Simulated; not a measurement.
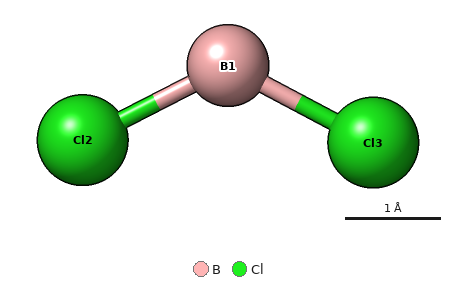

Fig. 1: The structure (ball-and-stick view, seen on its broad side; atoms are numbered from 1 in the order of the input).

## Run report: BCl2, single-point calculation

The run: single-point calculation of BCl2, multiplicity 2. Method and program: r2SCAN/def2-TZVP, UKS.

The geometry was optimised with B3LYP/def2-SVP.

**Input**
```yaml
crystal:
  periodic: [false, false, false]
  atoms:
    - {symbol: B, position_ang: [0.006777, -0.013568, -0.043023]}
    - {symbol: Cl, position_ang: [0.958328, -1.444509, -0.290489]}
    - {symbol: Cl, position_ang: [-0.707196, 0.941627, -1.304818]}
basis:
  gaussian:
    orbitals: def2-TZVP
magnetization:
  spin_polarized: true
  initial_magnetization: 1
hamiltonian:
  xc: r2scan
```

Hardware: 1 thread of Intel Xeon @ 2.50GHz (Skylake/Cascade Lake), 12 GiB of memory available, shared host.

Launched with:
```bash
dft run run.yaml --threads 1 --pin off --max-ram 3480MiB --events-out events.jsonl --progress --plain --runs-dir runs
```

**The program's output**
```
Functional definition: r2SCAN
  name "r2SCAN"
  parameter k0 = 0.174
  parameter k1 = 0.065
  parameter a1 = 4.9479
  exchange = r2scan_x(k0 = k0, k1 = k1, a1 = a1)
  correlation = r2scan_c
681 factors; their error is unknown
mean field evaluation 1: about -25719.5620 eV, gradient 1.3e1 eV
mean field evaluation 2: about -25718.5612 eV, gradient 1.9e1 eV
mean field evaluation 4: about -25720.5962 eV, gradient 8.7e-1 eV
mean field evaluation 8: about -25720.5954 eV, gradient 6.9e-2 eV
mean field evaluation 16: about -25720.5954 eV, gradient 5.4e-5 eV
mean field -25720.59538684 eV, -945.2144464205 hartree, gradient 5.4e-5 eV, S^2 0.754656; 0 other end points of the search recorded, 0 dependent functions left out
reference -25720.59539766 eV, -945.2144468183 hartree; 20, 19 occupied and 85, 86 virtual orbitals, 681 factors
Total energy: -25720.59539766 eV, -945.2144468183 hartree
```

**Summary**

| quantity | value |
| --- | --- |
| outcome | converged |
| total energy | −945.214447 hartree |
| basis functions | 105 |
| ⟨S²⟩ | 0.755 |
| SCF solution under orbital rotations | stable |
| wall time | 6 s |
| peak memory | 0.17 GiB |
